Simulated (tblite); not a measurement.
Geometry relaxation of C6H13GaO (part 1 of 2)

C6H13GaO, SMILES C=[C](CCC)[GaH][O]C, computed with GFN2-xTB geometry optimisation, gas phase (tblite 0.8.0).

It belongs to a series of runs on one base structure; here: H on C replaced by nPr.

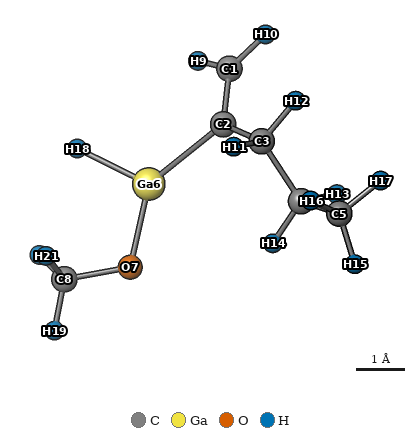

Figure 1. The starting structure (ball-and-stick view, seen at a tilt; atoms are numbered from 1 in the order of the input). Sticks mark near contacts. Bond lengths as drawn: C–C 1.34 to 1.52 Å, C–Ga 2.17 Å, C–H 1.08 to 1.13 Å, C–O 1.41 Å, Ga–H 1.70 Å and Ga–O 1.79 Å.

## The input
```
{"job": {"kind": "relax", "xc": "GFN2-xTB", "basis": "xTB"}, "charge": 0, "multiplicity": 1}
C     -0.426800    -2.632300    -0.000300
C     -0.271100    -1.310400     0.166600
C     -1.337800    -0.446000     0.663600
C     -1.737600     0.667200    -0.283300
C     -2.859700     1.489000     0.339800
Ga     1.724000    -0.623700    -0.320400
O      2.492100     0.913100    -0.828900
C      3.795000     1.066900    -0.323200
H      0.436000    -3.176400    -0.359100
H     -1.396200    -3.094900     0.219000
H     -1.115800     0.022000     1.655200
H     -2.259200    -1.077100     0.863500
H     -2.164400     0.233400    -1.218200
H     -0.905000     1.317900    -0.575500
H     -2.906500     2.462200    -0.194200
H     -2.692600     1.579900     1.426300
H     -3.790900     0.899200     0.199300
H      3.000800    -1.486600     0.386500
H      4.244600     2.012000    -0.659500
H      4.459900     0.210500    -0.629500
H      3.702200     0.991100     0.781200
```

The first line tells a small driver script what to run in tblite; the rest is the geometry in Å.

Run as:
```bash
OMP_NUM_THREADS=1 python <driver script> task.json out
```

## Log
```
step      E/eV     max force
  0    -671.66158    1.786
  1    -671.80966    1.226
  2    -671.88914    0.871
  3    -671.95902    0.732
  4    -672.01919    0.489
  5    -672.04342    0.439
  6    -672.07071    0.303
  7    -672.08736    0.263
  8    -672.10184    0.308
  9    -672.11505    0.291
 10    -672.12786    0.235
 11    -672.13981    0.256
 12    -672.15399    0.274
 13    -672.17131    0.333
 14    -672.19106    0.357
 15    -672.21077    0.375
 16    -672.22902    0.366
 17    -672.24434    0.307
 18    -672.25910    0.257
 19    -672.27666    0.298
 20    -672.29190    0.332
 21    -672.30343    0.270
 22    -672.31501    0.297
 23    -672.32849    0.310
 24    -672.34023    0.357
 25    -672.35461    0.390
 26    -672.36658    0.234
 27    -672.38436    0.256
 28    -672.39307    0.276
 29    -672.41080    0.301
 30    -672.42109    0.215
 31    -672.42991    0.261
 32    -672.43954    0.285
 33    -672.44895    0.174
 34    -672.45612    0.129
 35    -672.45901    0.142
 36    -672.46294    0.119
 37    -672.46582    0.112
 38    -672.46839    0.118
 39    -672.47037    0.114
 40    -672.47241    0.110
 41    -672.47452    0.133
 42    -672.47651    0.095
 43    -672.47829    0.117
 44    -672.47995    0.119
 45    -672.48203    0.094
 46    -672.48456    0.104
 47    -672.48826    0.131
 48    -672.49251    0.164
 49    -672.49775    0.174
 50    -672.50419    0.205
 51    -672.51200    0.232
 52    -672.52054    0.208
 53    -672.52895    0.206
 54    -672.53741    0.179
 55    -672.54511    0.188
 56    -672.55065    0.210
 57    -672.55403    0.210
 58    -672.55858    0.165
 59    -672.56285    0.176
 60    -672.56625    0.149
 61    -672.57040    0.141
 62    -672.57422    0.156
 63    -672.57775    0.116
 64    -672.58105    0.145
 65    -672.58440    0.152
 66    -672.58757    0.156
 67    -672.59124    0.126
 68    -672.59386    0.130
 69    -672.59663    0.115
 70    -672.59878    0.086
 71    -672.60058    0.095
 72    -672.60188    0.091
 73    -672.60313    0.087
 74    -672.60433    0.082
 75    -672.60556    0.067
 76    -672.60664    0.078
 77    -672.60815    0.104
 78    -672.60974    0.104
 79    -672.61133    0.070
 80    -672.61260    0.084
 81    -672.61364    0.087
 82    -672.61455    0.075
 83    -672.61552    0.067
 84    -672.61647    0.059
 85    -672.61707    0.049
 86    -672.61764    0.049
 87    -672.61815    0.047
 88    -672.61855    0.043
 89    -672.61888    0.039
 90    -672.61922    0.041
 91    -672.61968    0.045
 92    -672.62028    0.046
 93    -672.62090    0.055
 94    -672.62138    0.049
 95    -672.62175    0.044
 96    -672.62213    0.042
 97    -672.62264    0.043
 98    -672.62308    0.048
 99    -672.62343    0.046
100    -672.62375    0.042
101    -672.62418    0.050
102    -672.62470    0.048
103    -672.62512    0.046
104    -672.62535    0.032
105    -672.62551    0.033
106    -672.62570    0.035
107    -672.62603    0.048
108    -672.62648    0.046
109    -672.62690    0.056
110    -672.62725    0.043
111    -672.62761    0.043
112    -672.62811    0.052
113    -672.62880    0.052
114    -672.62949    0.042
115    -672.63003    0.044
116    -672.63048    0.050
117    -672.63096    0.059
118    -672.63151    0.063
119    -672.63208    0.061
120    -672.63263    0.068
121    -672.63338    0.067
122    -672.63444    0.050
123    -672.63500    0.047
124    -672.63582    0.052
125    -672.63652    0.059
126    -672.63730    0.067
127    -672.63788    0.045
128    -672.63817    0.030
129    -672.63827    0.039
130    -672.63840    0.027
131    -672.63850    0.021
132    -672.63863    0.015
133    -672.63867    0.017
134    -672.63876    0.017
135    -672.63880    0.014
136    -672.63884    0.015
137    -672.63888    0.018
138    -672.63894    0.020
139    -672.63900    0.018
140    -672.63907    0.016
141    -672.63915    0.018
142    -672.63922    0.020
143    -672.63929    0.020
144    -672.63936    0.019
145    -672.63944    0.019
146    -672.63950    0.023
147    -672.63954    0.016
148    -672.63957    0.013
149    -672.63960    0.013
150    -672.63963    0.016
151    -672.63966    0.020
152    -672.63969    0.017
153    -672.63974    0.012
154    -672.63980    0.016
155    -672.63987    0.024
156    -672.63995    0.030
157    -672.64003    0.025
158    -672.64011    0.016
159    -672.64018    0.016
160    -672.64022    0.013
161    -672.64024    0.011
162    -672.64027    0.011
163    -672.64029    0.014
164    -672.64033    0.017
165    -672.64037    0.015
166    -672.64039    0.008
```

## Trajectory as extended XYZ (Å, eV, eV/Å), 11 of the 167 frames kept, from step=0 to step=166
```
21
Properties=species:S:1:pos:R:3:forces:R:3 step=0 energy=-671.66158
C    -0.4268   -2.6323   -0.0003    0.0540   1.1520   0.1090
C    -0.2711   -1.3104    0.1666    1.1300  -0.9730  -0.4780
C    -1.3378   -0.4460    0.6636   -1.4060   0.1310   1.0940
C    -1.7376    0.6672   -0.2833   -0.5400   0.0010  -0.9040
C    -2.8597    1.4890    0.3398   -0.3340  -0.1370  -0.1830
Ga    1.7240   -0.6237   -0.3204   -0.4570  -0.4180   0.7260
O     2.4921    0.9131   -0.8289   -0.3910   0.1670  -0.5260
C     3.7950    1.0669   -0.3232    0.4100  -0.7770   0.5340
H     0.4360   -3.1764   -0.3591   -0.3400  -0.4570   0.0150
H    -1.3962   -3.0949    0.2190    0.6550  -0.1150  -0.1330
H    -1.1158    0.0220    1.6552    0.3200  -0.3210  -0.5790
H    -2.2592   -1.0771    0.8635    0.7140   0.4520  -0.2370
H    -2.1644    0.2334   -1.2182    0.5450   0.1290   0.3810
H    -0.9050    1.3179   -0.5755    0.1930  -0.2360   0.2410
H    -2.9065    2.4622   -0.1942   -0.3090  -0.6130   0.7240
H    -2.6926    1.5799    1.4263   -0.1180   0.4410  -0.5880
H    -3.7909    0.8992    0.1993    0.3410   0.7420   0.1600
H     3.0008   -1.4866    0.3865   -0.4650  -0.0220  -0.3000
H     4.2446    2.0120   -0.6595   -0.2870  -0.2260   0.1460
H     4.4599    0.2105   -0.6295   -0.3180   0.6200   0.0770
H     3.7022    0.9911    0.7812    0.6050   0.4590  -0.2800
21
Properties=species:S:1:pos:R:3:forces:R:3 step=17 energy=-672.24434
C    -0.3632   -2.6338   -0.0342    0.0550  -0.0580   0.0090
C    -0.2575   -1.3216    0.1129   -0.0690  -0.0330   0.1490
C    -1.3596   -0.4724    0.6612    0.0610   0.1210  -0.0770
C    -1.7339    0.6753   -0.2855   -0.0550   0.0840   0.1120
C    -2.8696    1.5176    0.2925    0.0320   0.0350  -0.0500
Ga    1.6524   -0.6796   -0.0839   -0.0980  -0.1990  -0.0470
O     2.3692    0.8774   -0.5264    0.2710  -0.0380   0.1400
C     3.7559    1.1042   -0.2953    0.1080   0.0630  -0.0170
H     0.4862   -3.2116   -0.3701    0.0820  -0.1140  -0.0690
H    -1.2653   -3.1911    0.1721   -0.0650   0.0250  -0.0240
H    -0.9742   -0.0306    1.5879   -0.1370   0.0510   0.0840
H    -2.2262   -1.0963    0.9105   -0.0220   0.1360  -0.1330
H    -2.0328    0.2864   -1.2658    0.0990  -0.0120   0.1410
H    -0.8544    1.3241   -0.4197   -0.0150  -0.2240  -0.0400
H    -2.9719    2.4326   -0.2883   -0.0850  -0.0110   0.0560
H    -2.6556    1.7857    1.3288   -0.0460  -0.0080  -0.1310
H    -3.8177    0.9797    0.2577    0.1090   0.0210   0.0490
H     2.6981   -1.8419    0.2625    0.0530   0.0390  -0.1140
H     4.0526    2.0286   -0.7971   -0.1280   0.0750   0.0370
H     4.3939    0.3020   -0.6881   -0.1400  -0.0900  -0.0360
H     3.9645    1.1823    0.7774   -0.0070   0.1380  -0.0380
21
Properties=species:S:1:pos:R:3:forces:R:3 step=33 energy=-672.44895
C    -0.4110   -2.6542   -0.0087    0.0090  -0.0400  -0.0060
C    -0.2924   -1.3646    0.2676    0.1610   0.0060   0.0660
C    -1.4025   -0.4753    0.7185   -0.0460   0.0380  -0.0700
C    -1.6461    0.6787   -0.2565   -0.0410   0.1410  -0.0760
C    -2.7962    1.5538    0.2333   -0.0200   0.0240   0.0230
Ga    1.6680   -0.8609    0.0569    0.0280   0.0240  -0.0700
O     2.4659    0.6934    0.0346   -0.0230  -0.0230   0.0210
C     3.7532    1.2073   -0.2526   -0.0570  -0.0480   0.0000
H     0.4565   -3.2169   -0.3359    0.0760  -0.0750   0.0090
H    -1.3264   -3.2176    0.0653   -0.1640   0.0280  -0.0030
H    -1.1633   -0.0618    1.7042    0.0450   0.0170  -0.0120
H    -2.3270   -1.0499    0.8040   -0.0600  -0.1180   0.0770
H    -1.8887    0.2778   -1.2436   -0.0280  -0.0640   0.0000
H    -0.7319    1.2684   -0.3658    0.1040   0.0390   0.0860
H    -3.0106    2.3785   -0.4469    0.0890  -0.1430  -0.0280
H    -2.5630    1.9827    1.2069   -0.0050  -0.0480  -0.0130
H    -3.6950    0.9440    0.3304    0.0060   0.1060   0.0100
H     2.6358   -2.1028   -0.2116   -0.0800  -0.0450  -0.0370
H     3.6391    2.0521   -0.9359    0.0660   0.0670   0.0330
H     4.3901    0.4524   -0.7285   -0.0190   0.0380   0.0230
H     4.2366    1.5319    0.6731   -0.0400   0.0770  -0.0330
21
Properties=species:S:1:pos:R:3:forces:R:3 step=50 energy=-672.50419
C    -0.4812   -2.6829    0.0209    0.0000  -0.0460   0.0570
C    -0.2792   -1.4125    0.3343    0.0550   0.0170  -0.0240
C    -1.3696   -0.4951    0.7782    0.0240   0.0110  -0.0640
C    -1.5701    0.6427   -0.2270   -0.0300   0.0040   0.0080
C    -2.7089    1.5697    0.1900    0.0680  -0.0070  -0.0130
Ga    1.6442   -0.9309   -0.0639    0.1910   0.0050   0.0740
O     2.4878    0.5852    0.0451   -0.0110   0.0280  -0.0400
C     3.6866    1.2939   -0.2118   -0.0610  -0.0240  -0.0120
H     0.3442   -3.3299   -0.2536    0.0580   0.0120  -0.1430
H    -1.4550   -3.1428    0.0544   -0.0900  -0.1210   0.0940
H    -1.1263   -0.0870    1.7629    0.0540   0.1020  -0.0030
H    -2.2877   -1.0784    0.8752   -0.1580   0.0590   0.0190
H    -1.8053    0.1985   -1.2004    0.0570   0.0730   0.0100
H    -0.6282    1.2042   -0.3216   -0.1000  -0.0660   0.0170
H    -2.8556    2.3591   -0.5463   -0.0050  -0.0830   0.0130
H    -2.4936    2.0414    1.1471    0.0000  -0.0510  -0.0040
H    -3.6341    0.9995    0.2839    0.0560   0.0970  -0.0120
H     2.5183   -2.1825   -0.5187   -0.0430  -0.0230  -0.0400
H     3.4865    2.1194   -0.9003   -0.0540  -0.0030  -0.0200
H     4.4390    0.6381   -0.6603    0.0100   0.0650   0.0490
H     4.0794    1.7072    0.7209   -0.0210  -0.0500   0.0360
21
Properties=species:S:1:pos:R:3:forces:R:3 step=66 energy=-672.58757
C    -0.5786   -2.7717    0.0898   -0.0120   0.0430   0.0200
C    -0.3023   -1.5047    0.3580    0.1120  -0.0140  -0.0510
C    -1.2770   -0.4914    0.8624    0.0350  -0.0140  -0.0730
C    -1.4373    0.5904   -0.2106   -0.0050   0.0570  -0.0060
C    -2.5304    1.5935    0.1247   -0.0490   0.0190  -0.0210
Ga    1.5896   -1.0561   -0.2580    0.0200  -0.0480  -0.0090
O     2.5018    0.3911   -0.1390    0.0800   0.1290   0.0100
C     3.4892    1.4052   -0.1325    0.0140  -0.0450   0.0110
H     0.1724   -3.4243   -0.3508    0.0410   0.0480   0.0560
H    -1.5379   -3.2269    0.2867   -0.0470  -0.0090   0.0120
H    -0.9152   -0.0182    1.7820    0.0320  -0.0820  -0.0230
H    -2.2354   -0.9752    1.0723   -0.0410   0.0580   0.0030
H    -1.6633    0.1165   -1.1725    0.0010  -0.0030   0.0510
H    -0.4805    1.1182   -0.3124    0.0450  -0.0500  -0.0240
H    -2.5727    2.3638   -0.6404   -0.0170   0.0590   0.0020
H    -2.3509    2.0685    1.0862    0.0490  -0.0060   0.0000
H    -3.4990    1.1025    0.1630   -0.0550  -0.0360   0.0230
H     2.3425   -2.2912   -0.9143   -0.0130   0.0190   0.0000
H     3.2140    2.2190   -0.8139   -0.0730  -0.1110   0.0810
H     4.4532    1.0001   -0.4502   -0.0200  -0.0120  -0.0330
H     3.6090    1.8078    0.8783   -0.0980  -0.0010  -0.0290
```

The GFN2-xTB geometry optimisation behind this (21 atoms in its input) needed 2.3 s of wall time on one thread of Arm Neoverse N1, with a peak memory of 0.18 GiB. The host was shared with other jobs.
